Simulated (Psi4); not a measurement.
## Single-point calculation, with input and output: B2H6S2

System: B2H6S2.
Method: PBE/def2-TZVP, RKS (Psi4 1.11).

The geometry comes from this level: PBE0-D4/def2-TZVP.

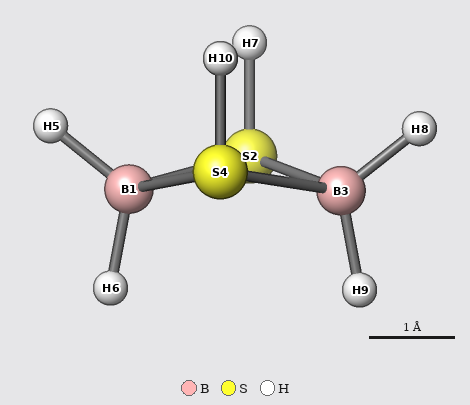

*The input geometry (ball-and-stick view, seen on its broad side; atoms are numbered from 1 in the order of the input).*

Bond lengths as drawn: B–H 1.20 Å, B–S 1.96 Å and H–S 1.35 Å.

## Input file (job.in)
```
memory 1600 MB

molecule molecule1 {
  0 1
  B     -0.594400     1.014400    -0.540900
  S     -0.927100    -0.914200    -0.668800
  B      0.179400    -0.879400     0.950000
  S      0.947400     0.902700     0.665900
  H     -0.355500     1.537600    -1.588800
  H     -1.492600     1.459100     0.115100
  H      0.031400    -1.224600    -1.560700
  H      0.990400    -1.755900     1.004200
  H     -0.583700    -0.765100     1.866200
  H      1.887500     0.574300    -0.239100
  symmetry c1
}

set globals {
  basis def2-TZVP
  scf_type df
  guess core
}

e_tot = energy('pbe')
```

Run on 1 thread of Intel Xeon (Granite Rapids), 176 GiB of memory available, shared host.

Run as:
```bash
psi4 -n 1 job.in job.out
```

## What the program printed
```
Psi4 1.11 release

   => Loading Basis Set <=

    Name: DEF2-TZVP
    Role: ORBITAL
    Keyword: BASIS

         ---------------------------------------------------------
                                   SCF
                              RKS Reference
                        1 Threads,   1525 MiB Core
         ---------------------------------------------------------

  ==> Geometry <==

    Molecular point group: c1
    Full point group: C1

    Geometry (in Angstrom), charge = 0, multiplicity = 1:

       Center              X                  Y                   Z               Mass
    ------------   -----------------  -----------------  -----------------  -----------------
         B           -0.557027939176     1.004155307092    -0.584427295534    11.009305360000
         S           -0.889727939176    -0.924444692908    -0.712327295534    31.972071174400
         B            0.216772060824    -0.889644692908     0.906472704466    11.009305360000
         S            0.984772060824     0.892455307092     0.622372704466    31.972071174400
         H           -0.318127939176     1.527355307092    -1.632327295534     1.007825032230
         H           -1.455227939176     1.448855307092     0.071572704466     1.007825032230
         H            0.068772060824    -1.234844692908    -1.604227295534     1.007825032230
         H            1.027772060824    -1.766144692908     0.960672704466     1.007825032230
         H           -0.546327939176    -0.775344692908     1.822672704466     1.007825032230
         H            1.924872060824     0.564055307092    -0.282627295534     1.007825032230

  Running in c1 symmetry.

  Rotational constants: A =      0.28259  B =      0.11103  C =      0.08818 [cm^-1]
  Rotational constants: A =   8471.73501  B =   3328.64867  C =   2643.70891 [MHz]
  Nuclear repulsion =  200.368203927520568

  Charge       = 0
  Multiplicity = 1
  Electrons    = 48
  Nalpha       = 24
  Nbeta        = 24

  ==> Algorithm <==

  SCF Algorithm Type is DF.
  DIIS enabled.
  MOM disabled.
  Fractional occupation disabled.
  Guess Type is CORE.
  Energy threshold   = 1.00e-06
  Density threshold  = 1.00e-06
  Integral threshold = 1.00e-12

  ==> Primary Basis <==

  Basis Set: DEF2-TZVP
    Blend: DEF2-TZVP
    Number of shells: 72
    Number of basis functions: 172
    Number of Cartesian functions: 192
    Spherical Harmonics?: true
    Max angular momentum: 3

  ==> DFT Potential <==

   => LibXC <=

    Version 7.1.2

   => Composite Functional: PBE <=

    PBE GGA Exchange-Correlation Functional

    Deriv               =              1
    GGA                 =           TRUE
    Meta                =          FALSE

    Exchange Hybrid     =          FALSE
    MP2 Hybrid          =          FALSE

   => Exchange Functionals <=

    1.0000     XC_GGA_X_PBE

   => Correlation Functionals <=

    1.0000     XC_GGA_C_PBE

   => LibXC Density Thresholds  <==

    XC_GGA_C_PBE:  1.00E-12
    XC_GGA_X_PBE:  1.00E-15

   => Molecular Quadrature <=

    Radial Scheme          =       TREUTLER
    Pruning Scheme         =           NONE
    Nuclear Scheme         =       TREUTLER

    Blocking Scheme        =         OCTREE
    BS radius alpha        =              1
    Pruning alpha          =              1
    Radial Points          =             75
    Spherical Points       =            302
    Total Points           =         214076
    Total Blocks           =           1656
    Max Points             =            256
    Max Functions          =            168
    Weights Tolerance      =       1.00E-15

   => Loading Basis Set <=

    Name: (DEF2-TZVP AUX)
    Role: JKFIT
    Keyword: DF_BASIS_SCF

  ==> Integral Setup <==

  DFHelper Memory: AOs need 0.120 GiB; user supplied 0.244 GiB.
  SCF_SUBTYPE=INCORE selected. In-core MEM_DF algorithm will be used.
  Using in-core AOs.

  ==> MemDFJK: Density-Fitted J/K Matrices <==

    J tasked:                   Yes
    K tasked:                    No
    wK tasked:                   No
    Memory [MiB]:               250
    Algorithm:                 Core
    Schwarz Cutoff:           1E-12
    Mask sparsity (%):       0.9532
    Fitting Condition:        1E-10

   => Auxiliary Basis Set <=

  Basis Set: (DEF2-TZVP AUX)
    Blend: DEF2-UNIVERSAL-JKFIT
    Number of shells: 162
    Number of basis functions: 514
    Number of Cartesian functions: 608
    Spherical Harmonics?: true
    Max angular momentum: 4

  Cached 100.0% of DFT collocation blocks in 0.873 [GiB].

  Minimum eigenvalue in the overlap matrix is 8.4589259999E-04.
  Reciprocal condition number of the overlap matrix is 1.0756210930E-04.
    Using symmetric orthogonalization.

  ==> Pre-Iterations <==

  SCF Guess: Core (One-Electron) Hamiltonian.

   -------------------------------------------------------
    Irrep   Nso     Nmo     Nalpha   Nbeta   Ndocc  Nsocc
   -------------------------------------------------------
     A        172     172      24      24      24       0
   -------------------------------------------------------
    Total     172     172      24      24      24       0
   -------------------------------------------------------

  ==> Iterations <==

                           Total Energy        Delta E     RMS |[F,P]|

   @DF-RKS iter   1:  -718.80849298532439   -7.18808e+02   1.47082e-01 ADIIS
   @DF-RKS iter   2:  -561.26375115164194    1.57545e+02   4.35875e-02 ADIIS/DIIS
   @DF-RKS iter   3:  -796.61609888921726   -2.35352e+02   8.11756e-02 ADIIS/DIIS
   @DF-RKS iter   4:  -844.86369777704124   -4.82476e+01   1.62616e-02 ADIIS/DIIS
   @DF-RKS iter   5:  -828.88976304726634    1.59739e+01   3.30231e-02 ADIIS/DIIS
   @DF-RKS iter   6:  -847.40098728933003   -1.85112e+01   1.13809e-02 ADIIS/DIIS
   @DF-RKS iter   7:  -848.98241467284038   -1.58143e+00   4.38662e-03 ADIIS/DIIS
   @DF-RKS iter   8:  -849.18213744801744   -1.99723e-01   3.19879e-03 ADIIS/DIIS
   @DF-RKS iter   9:  -849.31865309470504   -1.36516e-01   8.82957e-04 ADIIS/DIIS
   @DF-RKS iter  10:  -849.32892678396900   -1.02737e-02   4.46084e-04 ADIIS/DIIS
   @DF-RKS iter  11:  -849.33274360343682   -3.81682e-03   8.29386e-05 DIIS
   @DF-RKS iter  12:  -849.33287389987356   -1.30296e-04   1.06615e-05 DIIS
   @DF-RKS iter  13:  -849.33287590545501   -2.00558e-06   1.84596e-06 DIIS
   @DF-RKS iter  14:  -849.33287598221921   -7.67642e-08   4.14003e-07 DIIS
  Energy and wave function converged.

  ==> Post-Iterations <==

   Electrons on quadrature grid:
      Ntotal   =   48.0000094178 ; deviation = 9.418e-06

    Orbital Energies [Eh]
    ---------------------

    Doubly Occupied:

       1A    -88.079391     2A    -88.079379     3A     -7.707023
       4A     -7.707014     5A     -6.509915     6A     -6.509897
       7A     -5.727677     8A     -5.727667     9A     -5.723135
      10A     -5.723127    11A     -5.721609    12A     -5.721590
      13A     -0.738515    14A     -0.682989    15A     -0.481137
      16A     -0.466314    17A     -0.396186    18A     -0.380020
      19A     -0.348129    20A     -0.332813    21A     -0.298078
      22A     -0.285689    23A     -0.260876    24A     -0.258949

    Virtual:

      25A     -0.039889    26A     -0.034096    27A     -0.012317
      28A     -0.007235    29A      0.037788    30A      0.040512
      31A      0.056821    32A      0.069914    33A      0.080519
      34A      0.085914    35A      0.095963    36A      0.105723
      37A      0.128636    38A      0.129328    39A      0.139751
      40A      0.170547    41A      0.187251    42A      0.194728
      43A      0.203504    44A      0.211976    45A      0.213454
      46A      0.254328    47A      0.267822    48A      0.270682
      49A      0.337655    50A      0.342874    51A      0.345668
      52A      0.377259    53A      0.381807    54A      0.398540
      55A      0.408862    56A      0.444859    57A      0.451956
      58A      0.479368    59A      0.504266    60A      0.509736
      61A      0.533319    62A      0.550113    63A      0.553860
      64A      0.585450    65A      0.592296    66A      0.597530
      67A      0.670196    68A      0.673406    69A      0.676675
      70A      0.687278    71A      0.702877    72A      0.746120
      73A      0.746475    74A      0.762068    75A      0.767524
      76A      0.792716    77A      0.854918    78A      0.874959
      79A      0.907657    80A      0.941946    81A      1.030308
      82A      1.094308    83A      1.110778    84A      1.260377
      85A      1.262264    86A      1.294190    87A      1.301140
      88A      1.302497    89A      1.339474    90A      1.364279
      91A      1.405687    92A      1.406663    93A      1.437751
      94A      1.462057    95A      1.495233    96A      1.498010
      97A      1.501231    98A      1.510394    99A      1.551773
     100A      1.555493   101A      1.560342   102A      1.583117
     103A      1.586039   104A      1.608886   105A      1.636762
     106A      1.652856   107A      1.679218   108A      1.698900
     109A      1.719914   110A      1.724439   111A      1.744382
     112A      1.753808   113A      1.764660   114A      1.769903
     115A      1.786185   116A      1.795087   117A      1.803845
     118A      1.836755   119A      1.865412   120A      1.886702
     121A      1.936645   122A      1.987642   123A      2.015927
     124A      2.029970   125A      2.051119   126A      2.089960
     127A      2.157323   128A      2.164776   129A      2.183828
     130A      2.226499   131A      2.238225   132A      2.238580
     133A      2.264760   134A      2.267744   135A      2.268364
     136A      2.334167   137A      2.444916   138A      2.449055
     139A      2.473432   140A      2.480134   141A      2.524933
     142A      2.528657   143A      2.595205   144A      2.600253
     145A      2.683172   146A      2.697231   147A      2.711795
     148A      2.745769   149A      2.790584   150A      2.816935
     151A      2.859937   152A      2.882756   153A      2.962963
     154A      2.986124   155A      2.987449   156A      3.005174
     157A      3.011365   158A      3.031204   159A      3.033979
     160A      3.208222   161A      3.232773   162A      3.319091
     163A      8.755665   164A      8.845014   165A      9.128114
     166A      9.133715   167A      9.186829   168A      9.391207
     169A     14.215923   170A     14.402773   171A     18.952169
     172A     18.953087

    Final Occupation by Irrep:
              A
    DOCC [    24 ]
    NA   [    24 ]
    NB   [    24 ]

  @DF-RKS Final Energy:  -849.33287598221921

   => Energetics <=

    Nuclear Repulsion Energy =            200.3682039275205682
    One-Electron Energy =               -1568.1925593996672887
    Two-Electron Energy =                 579.8212276034781780
    DFT Exchange-Correlation Energy =     -61.3297481135507994
    Empirical Dispersion Energy =           0.0000000000000000
    VV10 Nonlocal Energy =                  0.0000000000000000
    Total Energy =                       -849.3328759822192069

Computation Completed

Properties will be evaluated at   0.000000,   0.000000,   0.000000 [a0]

Properties computed using the SCF density matrix

 Multipole Moments:

 ------------------------------------------------------------------------------------
     Multipole            Electronic (a.u.)      Nuclear  (a.u.)        Total (a.u.)
 ------------------------------------------------------------------------------------

 L = 1.  Multiply by 2.5417464519 to convert [e a0] to [Debye]
 Dipole X            :         -0.4127114            0.9848476            0.5721362
 Dipole Y            :          0.1389608           -0.3313545           -0.1923937
 Dipole Z            :          0.3909245           -0.9322211           -0.5412966
 Magnitude           :                                                    0.8107757

 ------------------------------------------------------------------------------------

	total time  =         12 seconds =       0.20 minutes

    Psi4 run time: 0:00:11.44
```

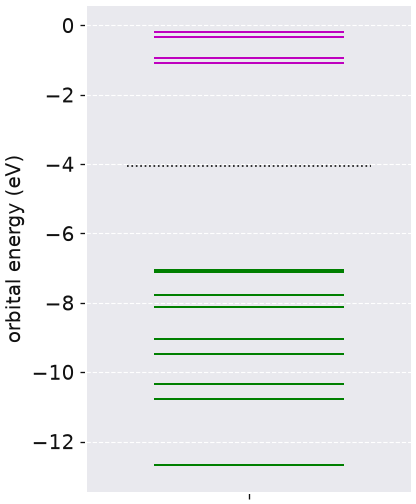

*Orbital energies near the frontier; the dotted line parts filled from empty levels, and levels within 0.02 eV of each other stand side by side.*

Highest filled −7.05 eV, lowest empty −1.09 eV, 5.96 eV apart.

## Key numbers

```csv
quantity,value
outcome,converged
total energy,−849.332876 hartree
basis functions,172
HOMO,−7.05 eV
LUMO,−1.09 eV
dipole moment,2.06 D
wall time,13 s
peak memory,1.2 GiB
```
